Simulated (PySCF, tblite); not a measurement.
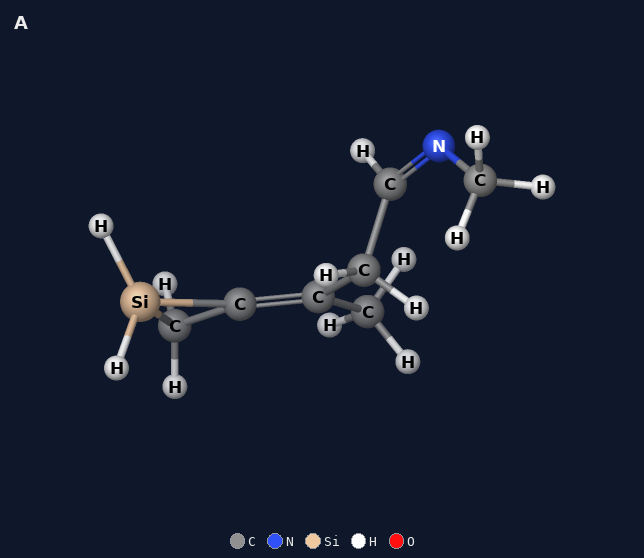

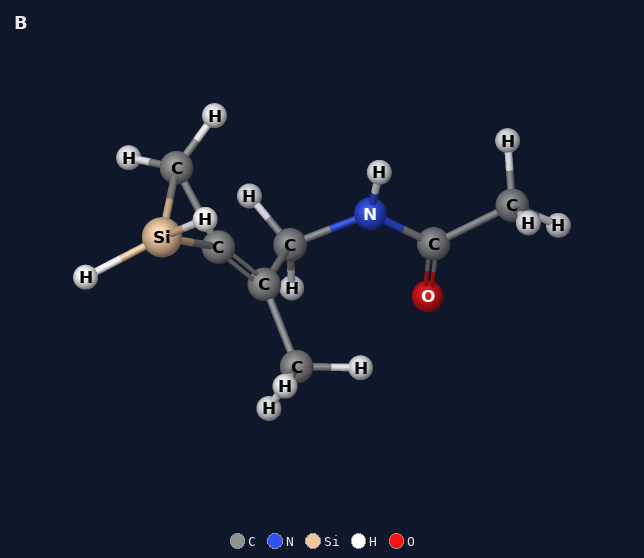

Two related species, optimised with GFN2-xTB; properties computed with PySCF 2.14.0. Both: charge 0, singlet.

**Identify both.**

A is C7H13NSi (C/N=C\C/C(C)=C1/C[SiH2]1), B is C7H13NOSi (CC(=O)NC/C(C)=C1\C[SiH2]1).

Compare them. With PBE0/pcSseg-1: dipole moment (D), HOMO–LUMO gap (eV), HOMO energy (Kohn–Sham orbital) (eV), shielding of Si (ppm), Hirshfeld charge of Si (e), IAO charge of Si (e). With GFN2-xTB: mean Si–C length (Å), mean Si–H length (Å).

```tsv
quantity	A	B
dipole moment (D)	1.80	3.57
HOMO–LUMO gap (eV)	6.33	6.58
HOMO energy (Kohn–Sham orbital) (eV)	−6.59	−6.99
shielding of Si (ppm)	493.8	495.4
Hirshfeld charge of Si (e)	0.30	0.30
IAO charge of Si (e)	0.63	0.64
mean Si–C length (Å)	1.875	1.876
mean Si–H length (Å)	1.453	1.453
```

Each is one conformer, and GFN2-xTB frequency runs at these geometries show minima.

The geometry is semi-empirical. Around Si such bond lengths and angles can be off by a tenth of an ångström or more and by several degrees, and values that hang on the shape move with them.

Wall times with 22 to 23 atoms in the input: PBE0/pcSseg-1 NMR shielding in PySCF (2 runs), 1.7 to 1.8 min each. They ran on one thread of Arm Neoverse N1. The hosts were shared with other jobs.
